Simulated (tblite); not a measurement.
# Geometry relaxation of C5H8BrFO

- system: C5H8BrFO
- method: GFN2-xTB geometry optimisation, gas phase (tblite 0.8.0)

It belongs to a series of runs on one base structure; here: constitutional isomer.

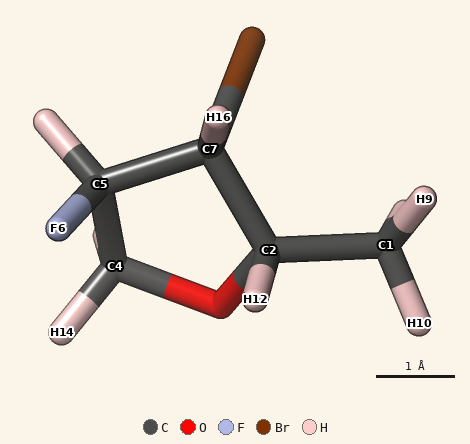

Fig. 1: The starting structure (stick view, seen at a tilt; atoms are numbered from 1 in the order of the input). Bond lengths as drawn: Br–C 1.95 Å, C–C 1.51 to 1.53 Å, C–F 1.36 Å, C–H 1.08 to 1.11 Å and C–O 1.44 to 1.45 Å.

## Input file
```
{"job": {"kind": "relax", "xc": "GFN2-xTB", "basis": "xTB"}, "charge": 0, "multiplicity": 1}
C      2.121800     0.136000    -0.268900
C      0.722200    -0.041500     0.313200
O      0.207100    -1.336200    -0.042900
C     -1.240100    -1.215000    -0.072900
C     -1.599200     0.212400     0.289200
F     -1.826000     0.295700     1.624800
C     -0.337700     0.982900    -0.037900
Br    -0.340200     1.500800    -1.913000
H      2.507500     1.137900    -0.065500
H      2.799100    -0.593400     0.172700
H      2.124100    -0.049000    -1.348200
H      0.828000    -0.069200     1.418100
H     -1.574700    -1.485400    -1.063600
H     -1.653000    -1.938600     0.646900
H     -2.511500     0.566200    -0.214900
H     -0.234700     1.905600     0.551600
```

The first line tells a small driver script what to run in tblite; the rest is the geometry in Å.

Hardware: 1 CPU thread, shared host.

Launch command:
```bash
OMP_NUM_THREADS=1 python <driver script> task.json out
```

## Output
```
step      E/eV     max force
  0    -752.98372    1.447
  1    -753.05020    0.477
  2    -753.06092    0.277
  3    -753.06720    0.287
  4    -753.07296    0.187
  5    -753.07493    0.098
  6    -753.07624    0.079
  7    -753.07740    0.099
  8    -753.07884    0.110
  9    -753.08030    0.109
 10    -753.08155    0.100
 11    -753.08247    0.099
 12    -753.08319    0.080
 13    -753.08380    0.059
 14    -753.08432    0.049
 15    -753.08476    0.055
 16    -753.08516    0.066
 17    -753.08556    0.059
 18    -753.08595    0.046
 19    -753.08630    0.056
 20    -753.08668    0.062
 21    -753.08722    0.067
 22    -753.08802    0.092
 23    -753.08905    0.087
 24    -753.09017    0.075
 25    -753.09129    0.081
 26    -753.09231    0.074
 27    -753.09320    0.064
 28    -753.09393    0.072
 29    -753.09451    0.090
 30    -753.09520    0.096
 31    -753.09610    0.091
 32    -753.09703    0.085
 33    -753.09780    0.085
 34    -753.09849    0.081
 35    -753.09932    0.078
 36    -753.10030    0.079
 37    -753.10109    0.069
 38    -753.10142    0.068
 39    -753.10190    0.061
 40    -753.10221    0.056
 41    -753.10268    0.034
 42    -753.10287    0.033
 43    -753.10302    0.034
 44    -753.10313    0.030
 45    -753.10326    0.025
 46    -753.10334    0.020
 47    -753.10340    0.016
 48    -753.10343    0.013
 49    -753.10345    0.010
```

## Trajectory as extended XYZ (Å, eV, eV/Å), 7 of the 50 frames kept, from step=0 to step=49
```
16
Properties=species:S:1:pos:R:3:forces:R:3 step=0 energy=-752.98372
C     2.1218    0.1360   -0.2689    0.0290  -0.0140  -0.3110
C     0.7222   -0.0415    0.3132    0.8480  -0.9710   0.3840
O     0.2071   -1.3362   -0.0429   -1.0070   1.0210  -0.1920
C    -1.2401   -1.2150   -0.0729    0.9720  -0.8560   0.3100
C    -1.5992    0.2124    0.2892   -0.3050  -0.0460  -0.5780
F    -1.8260    0.2957    1.6248   -0.2170   0.1750   0.7110
C    -0.3377    0.9829   -0.0379    0.2140   0.3840   0.1370
Br   -0.3402    1.5008   -1.9130    0.0250  -0.0570   0.0350
H     2.5075    1.1379   -0.0655   -0.1590  -0.1490  -0.0430
H     2.7991   -0.5934    0.1727   -0.1210   0.0430   0.0560
H     2.1241   -0.0490   -1.3482   -0.1250   0.1610   0.1930
H     0.8280   -0.0692    1.4181   -0.1210   0.3470  -0.0790
H    -1.5747   -1.4854   -1.0636   -0.1400  -0.0390  -0.4190
H    -1.6530   -1.9386    0.6469    0.0160   0.2340  -0.0750
H    -2.5115    0.5662   -0.2149    0.1610  -0.0020   0.0710
H    -0.2347    1.9056    0.5516   -0.0690  -0.2330  -0.1990
16
Properties=species:S:1:pos:R:3:forces:R:3 step=8 energy=-753.07884
C     2.1211    0.1240   -0.2728    0.0110   0.0220  -0.0140
C     0.7403   -0.0635    0.3309    0.0540  -0.0070   0.0140
O     0.1953   -1.3048   -0.0850   -0.0420   0.0930   0.0410
C    -1.2193   -1.2295   -0.0776    0.0380  -0.0320   0.0030
C    -1.5969    0.2076    0.2871   -0.0130  -0.0250  -0.0250
F    -1.8529    0.3085    1.6379   -0.0250  -0.0110   0.0330
C    -0.3247    0.9801   -0.0237    0.0920  -0.0120   0.0270
Br   -0.3230    1.4780   -1.9003    0.0240  -0.0240  -0.0370
H     2.4832    1.1285   -0.0675    0.0090  -0.0030   0.0130
H     2.8049   -0.5992    0.1668   -0.0460   0.0370  -0.0600
H     2.0925   -0.0344   -1.3487   -0.0360  -0.0020   0.0270
H     0.8242   -0.0364    1.4344   -0.0290  -0.0810  -0.0170
H    -1.5839   -1.4920   -1.0762   -0.0250   0.0000   0.0040
H    -1.6376   -1.9288    0.6528    0.0300  -0.0140   0.0360
H    -2.4932    0.5699   -0.2178   -0.0500   0.0350  -0.0730
H    -0.2377    1.9011    0.5485    0.0060   0.0220   0.0260
16
Properties=species:S:1:pos:R:3:forces:R:3 step=16 energy=-753.08516
C     2.1157    0.1328   -0.2740    0.0060  -0.0100   0.0130
C     0.7428   -0.0649    0.3435    0.0170  -0.0120  -0.0310
O     0.1968   -1.2941   -0.1025   -0.0050   0.0070   0.0100
C    -1.2166   -1.2286   -0.0737    0.0210  -0.0070   0.0010
C    -1.5986    0.2115    0.2820    0.0010  -0.0120  -0.0060
F    -1.8806    0.3100    1.6281   -0.0200   0.0200   0.0050
C    -0.3180    0.9811   -0.0105    0.0340  -0.0110   0.0090
Br   -0.2984    1.4548   -1.8981   -0.0030   0.0140   0.0250
H     2.4862    1.1337   -0.0645   -0.0140  -0.0190   0.0010
H     2.8043   -0.5981    0.1400    0.0000   0.0060  -0.0120
H     2.0602   -0.0203   -1.3499    0.0100   0.0320   0.0360
H     0.8201   -0.0692    1.4485    0.0040  -0.0020  -0.0660
H    -1.5941   -1.5013   -1.0647   -0.0160  -0.0290   0.0230
H    -1.6126   -1.9255    0.6728   -0.0110   0.0250   0.0040
H    -2.4821    0.5807   -0.2440   -0.0170  -0.0040  -0.0170
H    -0.2327    1.9066    0.5555   -0.0070   0.0020   0.0070
16
Properties=species:S:1:pos:R:3:forces:R:3 step=24 energy=-753.09017
C     2.1240    0.1385   -0.2790   -0.0690  -0.0090   0.0130
C     0.7496   -0.0789    0.3309   -0.0540  -0.0230   0.0160
O     0.1929   -1.2978   -0.1310   -0.0480   0.0330  -0.0130
C    -1.2204   -1.2346   -0.0572    0.0320  -0.0150   0.0090
C    -1.6012    0.2163    0.2671   -0.0030  -0.0450  -0.0270
F    -1.9294    0.3375    1.6017    0.0230  -0.0050  -0.0220
C    -0.3092    0.9780   -0.0016   -0.0350  -0.0100  -0.0360
Br   -0.2825    1.4779   -1.8837    0.0050   0.0360   0.0200
H     2.4834    1.1360   -0.0321    0.0120  -0.0600  -0.0050
H     2.8168   -0.6042    0.1091   -0.0350   0.0420  -0.0350
H     2.0641    0.0301   -1.3598    0.0470  -0.0010   0.0280
H     0.8300   -0.1085    1.4328   -0.0020   0.0300   0.0210
H    -1.6240   -1.5547   -1.0241    0.0010   0.0310   0.0510
H    -1.6038   -1.8981    0.7279    0.0740   0.0090  -0.0040
H    -2.4705    0.5755   -0.2912    0.0330   0.0200  -0.0020
H    -0.2275    1.8960    0.5789    0.0190  -0.0350  -0.0130
16
Properties=species:S:1:pos:R:3:forces:R:3 step=33 energy=-753.09780
C     2.1223    0.1428   -0.2856   -0.0180  -0.0130   0.0120
C     0.7454   -0.0998    0.3040   -0.0210   0.0180   0.0100
O     0.1827   -1.2986   -0.1936   -0.0180   0.0660  -0.0510
C    -1.2206   -1.2498   -0.0228    0.0360  -0.0080  -0.0020
C    -1.6085    0.2165    0.2329    0.0220  -0.0200  -0.0070
F    -1.9961    0.3796    1.5460    0.0000   0.0080  -0.0110
C    -0.3056    0.9704   -0.0038   -0.0130   0.0480  -0.0140
Br   -0.2501    1.5640   -1.8555   -0.0020   0.0080  -0.0260
H     2.4848    1.1184    0.0305    0.0290  -0.0260   0.0050
H     2.8076   -0.6261    0.0587   -0.0040   0.0020  -0.0150
H     2.0795    0.1114   -1.3714    0.0000  -0.0360   0.0130
H     0.8174   -0.1519    1.4065    0.0010  -0.0200   0.0090
H    -1.6864   -1.6409   -0.9308    0.0210  -0.0300   0.0270
H    -1.5215   -1.8602    0.8380   -0.0240   0.0190  -0.0170
H    -2.4428    0.5725   -0.3791    0.0060  -0.0470   0.0360
H    -0.2158    1.8606    0.6144   -0.0140   0.0320   0.0310
16
Properties=species:S:1:pos:R:3:forces:R:3 step=41 energy=-753.10268
C     2.1232    0.1406   -0.2847    0.0070  -0.0080  -0.0030
C     0.7405   -0.0976    0.2876   -0.0080  -0.0020   0.0010
O     0.1786   -1.2782   -0.2502   -0.0230   0.0170   0.0080
C    -1.2113   -1.2533   -0.0077    0.0150  -0.0220  -0.0070
C    -1.6111    0.2176    0.2145   -0.0030  -0.0170  -0.0040
F    -2.0246    0.4004    1.5172   -0.0180  -0.0090  -0.0190
C    -0.3085    0.9816   -0.0043   -0.0210   0.0170  -0.0100
Br   -0.2345    1.6215   -1.8408   -0.0080  -0.0110   0.0000
H     2.5070    1.0971    0.0615    0.0120  -0.0070  -0.0070
H     2.7914   -0.6524    0.0369    0.0030  -0.0090   0.0030
H     2.0815    0.1364   -1.3707    0.0140  -0.0020  -0.0010
H     0.7963   -0.1819    1.3892    0.0140  -0.0040   0.0040
H    -1.7095   -1.7002   -0.8704    0.0030   0.0170   0.0040
H    -1.4626   -1.8300    0.8931    0.0180   0.0280  -0.0050
H    -2.4380    0.5498   -0.4192    0.0080   0.0060   0.0220
H    -0.2261    1.8576    0.6364   -0.0150   0.0040   0.0130
16
Properties=species:S:1:pos:R:3:forces:R:3 step=49 energy=-753.10345
C     2.1257    0.1385   -0.2858    0.0000   0.0010  -0.0010
C     0.7401   -0.0960    0.2826   -0.0030   0.0010   0.0000
O     0.1771   -1.2710   -0.2655   -0.0060   0.0080   0.0000
C    -1.2081   -1.2530   -0.0042    0.0050  -0.0070   0.0010
C    -1.6142    0.2175    0.2088   -0.0010  -0.0030   0.0020
F    -2.0424    0.4012    1.5062   -0.0030   0.0020   0.0020
C    -0.3115    0.9847   -0.0020   -0.0060   0.0050  -0.0020
Br   -0.2341    1.6323   -1.8356   -0.0040  -0.0010   0.0070
H     2.5175    1.0885    0.0686    0.0060   0.0000   0.0010
H     2.7864   -0.6630    0.0313   -0.0040  -0.0020   0.0000
H     2.0885    0.1438   -1.3719    0.0010  -0.0040  -0.0020
H     0.7963   -0.1904    1.3835    0.0030   0.0030   0.0000
H    -1.7162   -1.7132   -0.8531    0.0020  -0.0020   0.0040
H    -1.4397   -1.8149    0.9105   -0.0030  -0.0060  -0.0060
H    -2.4370    0.5478   -0.4305    0.0080   0.0000  -0.0060
H    -0.2359    1.8563    0.6457    0.0060   0.0030   0.0000
```

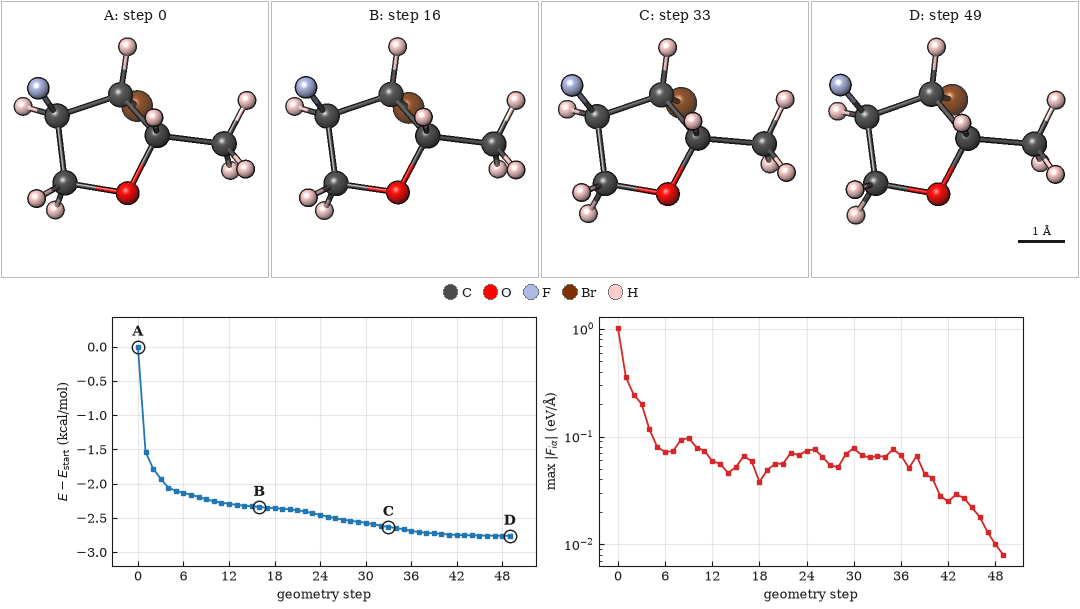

Fig. 2: Frames of the relaxation (ball-and-stick view, seen at a tilt) above the curves, on which the letters mark them (steps are counted from 0).

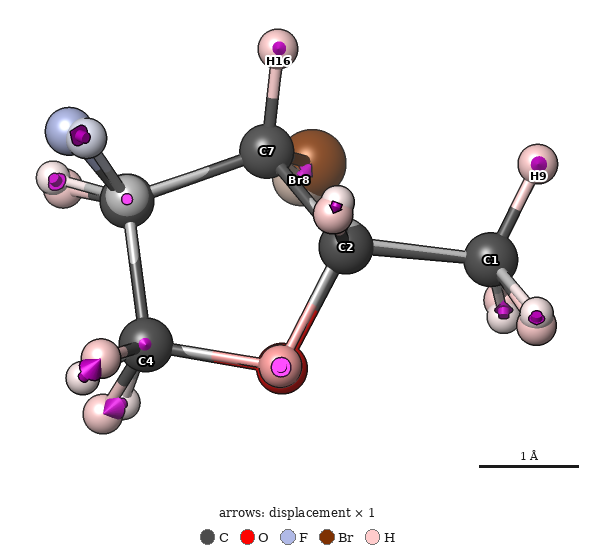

Fig. 3: Start (faint) and end (solid) with the displacements as pink arrows, at true length (ball-and-stick view, seen at a tilt). The two geometries are laid on each other by the best rigid fit. The atom that moves furthest after the best rigid fit is H14 (0.36 Å). Largest moves by element: H 0.36 Å, F 0.27 Å, O 0.23 Å, Br 0.18 Å, C 0.09 Å. Among the contacts that change: O3–C4 1.453 → 1.410 Å, C2–O3 1.438 → 1.414 Å, C4–C5 1.516 → 1.540 Å, C5–F6 1.357 → 1.379 Å. Among the angles that change: O3–C2–H12 105.0° → 109.6°, O3–C2–C7 107.5° → 103.9°, C5–C4–H14 112.0° → 108.5°. After 49 geometry steps the energy has fallen by 2.76 kcal/mol. Largest force component: 1 eV/Å at the start, 0.008 eV/Å at the end. (Atoms are counted from 1 in the order of the input.)

## Summary

```json
{"quantity": "outcome", "value": "converged"}
{"quantity": "total energy", "value": "−753.1034 eV"}
{"quantity": "peak memory", "value": "0.18 GiB"}
```

The GFN2-xTB geometry optimisation behind this (16 atoms in its input) took 0.28 s of wall time on one thread of Arm Neoverse V2. The machine was shared, so the time is rough.
